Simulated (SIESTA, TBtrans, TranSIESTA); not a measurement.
# Transport through 4 layers of Rh in Ni(100), on the host's in-plane sites, part 3 of 4

Aim: the magnetoresistance of 4 layers of Rh in Ni(100), on the host's in-plane sites. The current runs along the third cell vector; the first and last atoms are layers of the leads.

SIESTA 5.4.2, TranSIESTA 5.4.2 and TBtrans 5.4.2; PBE, numerical atomic orbitals (SZP), PseudoDojo norm-conserving files converted to PSML; Green functions with half-infinite leads (the session's first sound run).

So far. Step 2 (Bulk run of the lead): SIESTA lists orbital radii in bohr. The longest on the lead's atoms, 6.17 bohr, is 3.26 Å, so two such orbitals overlap up to 6.53 Å; the nearest atoms of layers two apart are 8.97 Å apart. The projectors of the pseudopotentials let the Hamiltonian reach a little farther than the overlap. Step 3 (The junction at zero bias, case parallel): The open region is not held to a fixed charge; it ends 8.8e-4 electron over neutrality, which is small.

### Step 4. T(E) at 0 V, case parallel

This step: PBE, numerical atomic orbitals (SZP), PseudoDojo norm-conserving files converted to PSML; open system by non-equilibrium Green functions (TBtrans 5.4.2).

T(E) comes from the Green function of the saved Hamiltonian with both leads attached, energy by energy.

Input file TBT.fdf:

```
TS.Voltage 0 eV
%block TBT.k
  20 0 0 0.0
  0 20 0 0.0
  0 0 1 0.0
%endblock TBT.k
%block TBT.Contour.line
  from -1.02 eV to 1.02 eV
  delta 0.04 eV
  method mid-rule
%endblock TBT.Contour.line
TBT.T.Bulk true
TBT.DOS.Gf true
TBT.T.Eig 0
TBT.Elecs.Eta 0.0001 eV
%include DEV.fdf
```

Command:

```
$ OMP_NUM_THREADS=1 mpirun -n 4 tbtrans TBT.fdf > parallel.tbt0.out
```

What it wrote:

```text
[set-up: chosen lines alone; mixer, timer, moment and ruler lines and repeats of a warning are left out throughout]
                           *  WELCOME TO TBtrans  *
reinit: Reading from file TBT.fdf
reinit: System Label: DEV
tbt: Number of transport k-points = 202
tbt: Electronic temperature (reference)             =  300.0000 K
tbt: No applied bias
tbt:           >> Electrodes <<
tbt: >> Left
tbt:   Chemical shift                               =    0.000000 eV
tbt:   Electronic temperature                       =  300.000000 K
tbt:   Electrode self-energy imaginary Eta          =  0.1000E-03 eV
tbt: >> Right
tbt:   Chemical shift                               =    0.000000 eV
tbt:   Electronic temperature                       =  300.000000 K
tbt:   Electrode self-energy imaginary Eta          =  0.1000E-03 eV
ts:              >> TBtrans contour <<
 Left principal cell is perfect!
 Right principal cell is perfect!
Region (8): [A]-device
  [ 5 -- 12 ]
  [ 1 -- 4 ]
  [ 5 -- 8 ]
  [ 13 -- 16 ]
  [ 9 -- 12 ]
Region (3): [TRI] device region
tbt: [memory] sum of electrode and sparse: 3.876 MB
tbt: Estimated file size of DEV.TBT_UP.nc: 8.303 MB
[...]
Currents (ensure entire Fermi function window):
Left -> Right, V [V] / I [A]:  0.00000     V /  0.00000     A
Left -> Right, V [V] / P [W]:  0.00000     V /  0.00000     W
[...]
tbt: Estimated file size of DEV.TBT_DN.nc: 8.303 MB
[...]
Currents (ensure entire Fermi function window):
Left -> Right, V [V] / I [A]:  0.00000     V /  0.00000     A
Left -> Right, V [V] / P [W]:  0.00000     V /  0.00000     W
```

Run time: 73 s. Hardware: 4 MPI ranks of INTEL XEON PLATINUM 8581C at 2.10GHz (Emerald Rapids), shared host; peak memory 0.28 GiB.

This step gave:

- transmission of spin up: 0.5657
- transmission of spin down: 1.425
- open channels, spin up: 0.8521
- open channels, spin down: 2.166
- conductance: 0.9603 G₀
- conductance per area: 1.20e15 S/m²

Each spin. Table of transmission by energy, zero at the Fermi level:

| energy (eV) | up | down |
| --- | --- | --- |
| -1.000 | 0.973 | 0.933 |
| -0.920 | 1.03 | 1.06 |
| -0.840 | 0.973 | 1.14 |
| -0.760 | 1.06 | 1.20 |
| -0.680 | 0.965 | 1.24 |
| -0.520 | 0.472 | 1.21 |
| -0.400 | 0.591 | 1.18 |
| -0.360 | 0.612 | 1.19 |
| -0.240 | 0.521 | 1.25 |
| -0.080 | 0.521 | 1.30 |
| 0.000 | 0.566 | 1.43 |
| 0.080 | 0.554 | 1.32 |
| 0.120 | 0.598 | 1.21 |
| 0.240 | 0.543 | 0.756 |
| 0.400 | 0.497 | 0.569 |
| 0.520 | 0.541 | 0.566 |
| 0.680 | 0.563 | 0.577 |
| 0.840 | 0.584 | 0.589 |
| 1.000 | 0.590 | 0.604 |

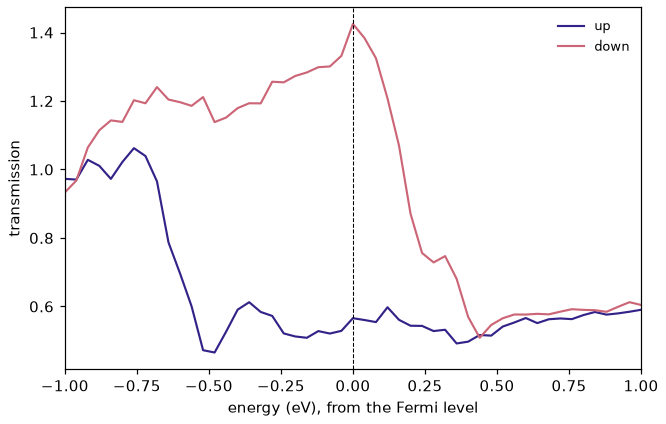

Transmission, plotted against energy.

At the mean Fermi level; k in fractions of b1, b2. Transmission by k, spin up, the first 40 of 202 rows:

| k1 | k2 | weight | t |
| --- | --- | --- | --- |
| -0.45 | 0 | 0.005 | 1.322 |
| -0.4 | 0 | 0.005 | 0.9999 |
| -0.35 | 0 | 0.005 | 0.9555 |
| -0.3 | 0 | 0.005 | 0.9998 |
| -0.25 | 0 | 0.005 | 0.9988 |
| -0.2 | 0 | 0.005 | 0.9998 |
| -0.15 | 0 | 0.005 | 0.9783 |
| -0.1 | 0 | 0.005 | 0.8986 |
| -0.05 | 0 | 0.005 | 0.9951 |
| 0 | 0 | 0.0025 | 0.733 |
| 0.5 | 0 | 0.0025 | 1.406 |
| -0.45 | 0.05 | 0.005 | 0.395 |
| -0.4 | 0.05 | 0.005 | 0.9895 |
| -0.35 | 0.05 | 0.005 | 0.3087 |
| -0.3 | 0.05 | 0.005 | 0.02121 |
| -0.25 | 0.05 | 0.005 | 0.03718 |
| -0.2 | 0.05 | 0.005 | 0.001366 |
| -0.15 | 0.05 | 0.005 | 0.9156 |
| -0.1 | 0.05 | 0.005 | 0.854 |
| -0.05 | 0.05 | 0.005 | 0.85 |
| 0 | 0.05 | 0.005 | 0.9951 |
| 0.05 | 0.05 | 0.005 | 0.85 |
| 0.1 | 0.05 | 0.005 | 0.854 |
| 0.15 | 0.05 | 0.005 | 0.9156 |
| 0.2 | 0.05 | 0.005 | 0.001366 |
| 0.25 | 0.05 | 0.005 | 0.03718 |
| 0.3 | 0.05 | 0.005 | 0.02121 |
| 0.35 | 0.05 | 0.005 | 0.3087 |
| 0.4 | 0.05 | 0.005 | 0.9895 |
| 0.45 | 0.05 | 0.005 | 0.395 |
| 0.5 | 0.05 | 0.005 | 0.009502 |
| -0.45 | 0.1 | 0.005 | 1.006 |
| -0.4 | 0.1 | 0.005 | 0.8001 |
| -0.35 | 0.1 | 0.005 | 0.499 |
| -0.3 | 0.1 | 0.005 | 0.9998 |
| -0.25 | 0.1 | 0.005 | 0.9996 |
| -0.2 | 0.1 | 0.005 | 0.998 |
| -0.15 | 0.1 | 0.005 | 0.9982 |
| -0.1 | 0.1 | 0.005 | 0.582 |
| -0.05 | 0.1 | 0.005 | 0.854 |

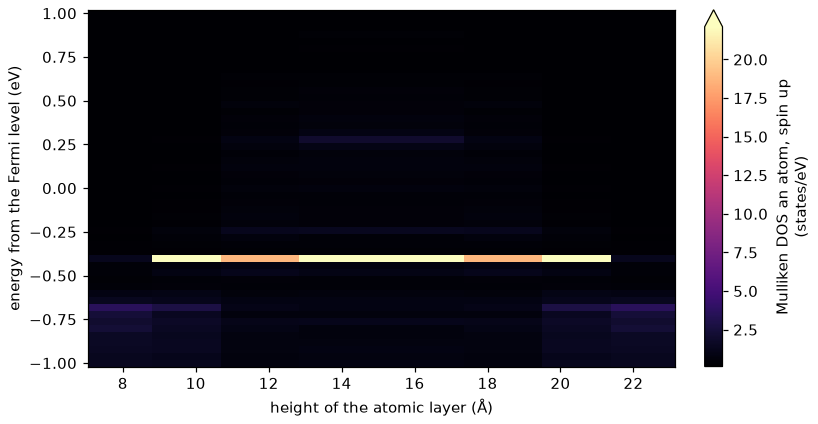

Mulliken DOS an atom, spin up over height of the atomic layer and energy from the Fermi level.

At the mean Fermi level; k in fractions of b1, b2. Transmission by k, spin down, the first 40 of 202 rows:

| k1 | k2 | weight | t |
| --- | --- | --- | --- |
| -0.45 | 0 | 0.005 | 0.9849 |
| -0.4 | 0 | 0.005 | 0.8707 |
| -0.35 | 0 | 0.005 | 2.23 |
| -0.3 | 0 | 0.005 | 1.963 |
| -0.25 | 0 | 0.005 | 1.982 |
| -0.2 | 0 | 0.005 | 1.742 |
| -0.15 | 0 | 0.005 | 1.174 |
| -0.1 | 0 | 0.005 | 1.994 |
| -0.05 | 0 | 0.005 | 2.172 |
| 0 | 0 | 0.0025 | 2.638 |
| 0.5 | 0 | 0.0025 | 0.351 |
| -0.45 | 0.05 | 0.005 | 0.9407 |
| -0.4 | 0.05 | 0.005 | 1.009 |
| -0.35 | 0.05 | 0.005 | 2.131 |
| -0.3 | 0.05 | 0.005 | 1.96 |
| -0.25 | 0.05 | 0.005 | 1.993 |
| -0.2 | 0.05 | 0.005 | 1.776 |
| -0.15 | 0.05 | 0.005 | 1.189 |
| -0.1 | 0.05 | 0.005 | 1.815 |
| -0.05 | 0.05 | 0.005 | 1.915 |
| 0 | 0.05 | 0.005 | 2.172 |
| 0.05 | 0.05 | 0.005 | 1.915 |
| 0.1 | 0.05 | 0.005 | 1.815 |
| 0.15 | 0.05 | 0.005 | 1.189 |
| 0.2 | 0.05 | 0.005 | 1.776 |
| 0.25 | 0.05 | 0.005 | 1.993 |
| 0.3 | 0.05 | 0.005 | 1.96 |
| 0.35 | 0.05 | 0.005 | 2.131 |
| 0.4 | 0.05 | 0.005 | 1.009 |
| 0.45 | 0.05 | 0.005 | 0.9407 |
| 0.5 | 0.05 | 0.005 | 0.6692 |
| -0.45 | 0.1 | 0.005 | 1.283 |
| -0.4 | 0.1 | 0.005 | 1.094 |
| -0.35 | 0.1 | 0.005 | 1.983 |
| -0.3 | 0.1 | 0.005 | 1.962 |
| -0.25 | 0.1 | 0.005 | 1.989 |
| -0.2 | 0.1 | 0.005 | 1.976 |
| -0.15 | 0.1 | 0.005 | 1.03 |
| -0.1 | 0.1 | 0.005 | 1.757 |
| -0.05 | 0.1 | 0.005 | 1.815 |

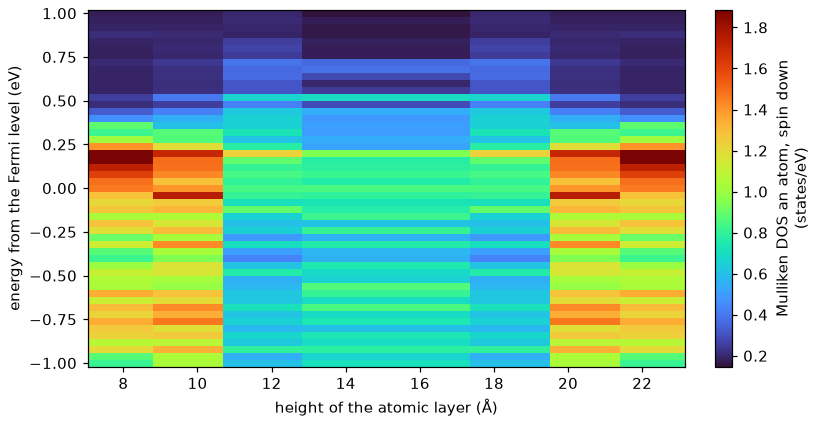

Mulliken DOS an atom, spin down over height of the atomic layer and energy from the Fermi level.

Each spin. Open channels of the lead against energy, zero at the Fermi level:

| energy (eV) | up | down |
| --- | --- | --- |
| -1.000 | 2.12 | 1.52 |
| -0.880 | 2.30 | 1.85 |
| -0.760 | 2.60 | 1.95 |
| -0.640 | 1.79 | 1.77 |
| -0.520 | 0.693 | 1.78 |
| -0.400 | 0.832 | 1.73 |
| -0.280 | 0.782 | 1.85 |
| -0.160 | 0.812 | 1.90 |
| -0.040 | 0.852 | 2.02 |
| 0.000 | 0.852 | 2.17 |
| 0.040 | 0.852 | 2.23 |
| 0.160 | 0.842 | 2.14 |
| 0.280 | 0.862 | 1.27 |
| 0.400 | 0.902 | 0.961 |
| 0.520 | 0.922 | 0.812 |
| 0.640 | 0.942 | 0.852 |
| 0.760 | 0.942 | 0.852 |
| 0.880 | 0.892 | 0.912 |
| 1.000 | 0.942 | 0.942 |

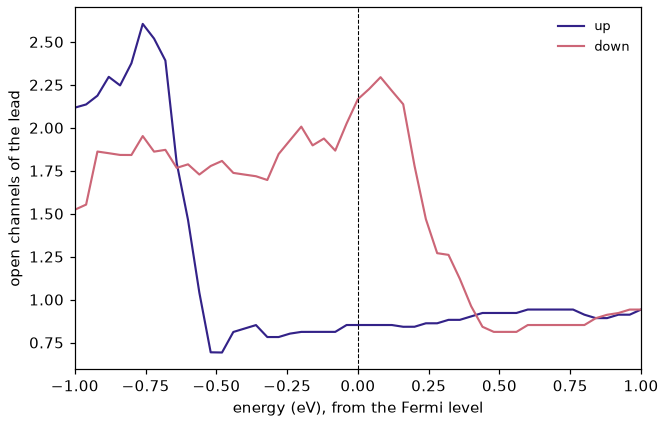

Open channels of the lead, plotted against energy.

The conductance is 0.960 G0. By hand: With G0 = 2e²/h = 77.48 µS, G = 0.960 × 77.48 µS = 74.4 µS, a resistance of 13.4 kΩ a cell. Per area that is a resistance of 8.3e-4 Ω µm².

### Step 5. The second electrode, moments turned, case antiparallel

This step: PBE, numerical atomic orbitals (SZP), PseudoDojo norm-conserving files converted to PSML; periodic bulk run (SIESTA 5.4.2).

System of this step: principal layer of the right lead, moments turned. The cell holds 4 atoms: 4 Ni. Cell: a = 2.489 Å, b = 2.489 Å, c = 7.040 Å, α = 90.0°, β = 90.0°, γ = 90.0°. The structure's axis is c.

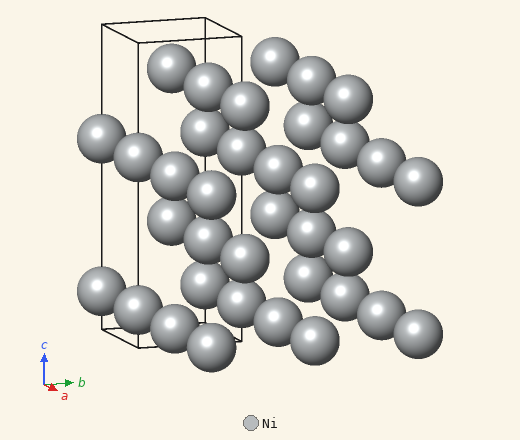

The cell of this step (nickel light grey). 3×2×1 cells are drawn. Some periodic images of atoms are drawn too.

With opposed moments the two leads differ, so the upper one needs an electrode run of its own, started with the moments turned.

Input file ELECR.fdf:

```
SystemLabel ELECR
NumberOfAtoms 4
NumberOfSpecies 2
%block ChemicalSpeciesLabel
  1 28 Ni
  2 45 Rh
%endblock ChemicalSpeciesLabel
LatticeConstant 1.0 Ang
%block LatticeVectors
  2.489016 0.000000 0.000000
  0.000000 2.489016 0.000000
  0.000000 0.000000 7.040000
%endblock LatticeVectors
AtomicCoordinatesFormat Ang
%block AtomicCoordinatesAndAtomicSpecies
  0.000000 0.000000 0.880000 1
  1.244508 1.244508 2.640000 1
  0.000000 0.000000 4.400000 1
  1.244508 1.244508 6.160000 1
%endblock AtomicCoordinatesAndAtomicSpecies
%block DM.InitSpin
  1 -0.70
  2 -0.70
  3 -0.70
  4 -0.70
%endblock DM.InitSpin
XC.Functional GGA
XC.Authors PBE
PAO.BasisSize SZP
PAO.EnergyShift 0.01 Ry
PAO.SplitNorm 0.15
Mesh.Cutoff 300 Ry
ElectronicTemperature 300 K
Spin polarized
MaxSCFIterations 200
SCF.MustConverge true
SCF.DM.Tolerance 0.0001
SCF.H.Tolerance 0.001 eV
SCF.Mixer.Method Pulay
SCF.Mixer.Weight 0.05
SCF.Mixer.History 10
WriteMullikenPop 1
%block kgrid.MonkhorstPack
  10 0 0 0.0
  0 10 0 0.0
  0 0 14 0.0
%endblock kgrid.MonkhorstPack
Diag.ParallelOverK true
TS.HS.Save true
TS.DE.Save true
```

Command:

```
$ OMP_NUM_THREADS=1 mpirun -n 4 siesta ELECR.fdf > antiparallel.lead2.out
```

What it wrote:

```text
[set-up: chosen lines alone; mixer, timer, moment and ruler lines and repeats of a warning are left out throughout]
                           *  WELCOME TO SIESTA  *
reinit: Reading from file ELECR.fdf
reinit: System Label: ELECR
Semicore shell(s) with  8 electrons included in the valence for Ni
Semicore shell(s) with  8 electrons included in the valence for Rh
# WARNING: This information might be incomplete!
siesta: System type = bulk
initatomlists: Number of atoms, orbitals, and projectors:      4    52    72
redata: Spin configuration                          = collinear
redata: Mesh Cutoff                                 =   300.0000 Ry
redata: Max. number of SCF Iter                     =      200
Total number of electrons:    72.000000
siesta: k-grid: Number of k-points = 760
Attempting to read DM from file... Failed...
InitMesh: MESH = 30 x 30 x 80 = 72000
InitMesh: Mesh cutoff (required, used) =   300.000   356.892 Ry
[...]
iscf     Eharris(eV)        E_KS(eV)     FreeEng(eV)     dDmax    Ef(eV) dHmax(eV)
   scf:    1   -18248.703013   -18252.026100   -18252.039744  0.908164 -0.916941  7.677643
   scf:    2   -18253.702523   -18252.880532   -18252.894168  0.014430 -1.164714  6.784285
   scf:    3   -18256.799280   -18255.809264   -18255.823765  0.093907 -2.998150  0.242805
   scf:    4   -18255.819510   -18255.817634   -18255.832053  0.004848 -2.897383  0.325389
   scf:    5   -18255.831661   -18255.824509   -18255.838872  0.006360 -2.911064  0.051018
   scf:    6   -18255.824750   -18255.824633   -18255.838987  0.000259 -2.914185  0.040315
   scf:    7   -18255.825519   -18255.825062   -18255.839327  0.002110 -2.923123  0.009734
   scf:    8   -18255.825131   -18255.825093   -18255.839339  0.000795 -2.921376  0.008834
   scf:    9   -18255.825100   -18255.825097   -18255.839343  0.000058 -2.920110  0.004997
mix: Pulay -- inversion failed, > SVD [rank/size] 5 / 8
   scf:   10   -18255.825090   -18255.825093   -18255.839344  0.000164 -2.919888  0.002956
   scf:   11   -18255.825094   -18255.825094   -18255.839344  0.000005 -2.919818  0.002788
   scf:   12   -18255.825096   -18255.825095   -18255.839344  0.000023 -2.919805  0.003023
   scf:   13   -18255.825112   -18255.825103   -18255.839345  0.000098 -2.918425  0.000129
SCF Convergence by DM+H criterion
max |DM_out - DM_in|         :     0.0000977858
max |H_out - H_in|      (eV) :     0.0001291714
SCF cycle converged after 13 iterations
[...]
siesta: E_KS(eV) =           -18255.8251
[...]
Max    0.000000    constrained
[...]
siesta: Final energy (eV):
siesta:  Band Struct. =   -2652.409675
siesta:       Kinetic =    8688.306916
siesta:       Hartree =    5145.211724
siesta:         Edftu =       0.000000
siesta:       Eso     =       0.000000
siesta:    Ext. field =       0.000000
siesta:         Exch. =   -2220.614639
siesta:         Corr. =    -120.527815
siesta:     Bulk bias =       0.000000
siesta:   Exch.-corr. =   -2341.142454
siesta:  Ion-electron =  -19203.672607
siesta:       Ion-ion =  -10544.528682
siesta:       Ekinion =       0.000000
siesta: D3 dispersion =       0.000000
siesta:         Total =  -18255.825103
siesta:         Fermi =      -2.918425
[...]
WARNING: BASIS_ENTHALPY and BASIS_HARRIS_ENTHALPY files are deprecated. They will be removed in future releases.
[...]
Mulliken Atomic Populations:
Atom #   charge [q] valence [e]      Sz [e]  Species
     1     0.000000   18.000000   -0.715167  Ni
     2     0.000000   18.000000   -0.715167  Ni
     3    -0.000000   18.000000   -0.715167  Ni
     4    -0.000000   18.000000   -0.715167  Ni
-------------------------------------------
 Total    -0.000000               -2.860668
[...]
Job completed
Job completed
```

Wall time 15 s (4 MPI ranks); peak memory 0.72 GiB.

This step gave:

```
orbitals : 52
```

(Part 3 of 4 ends here.)

[Logs are printed without paths, hosts, clocks, repeated set-up lines and the standing remarks that a program may print on its own settings, such as how far it seeks lower states.]

[Hosts, paths, dates, database ids (printed as entryN), source tags and the programs' standing remarks are cut or masked in the printed files.]

[The hand estimate by Mott's formula is printed only where it lies within 25 % of the full integral.]
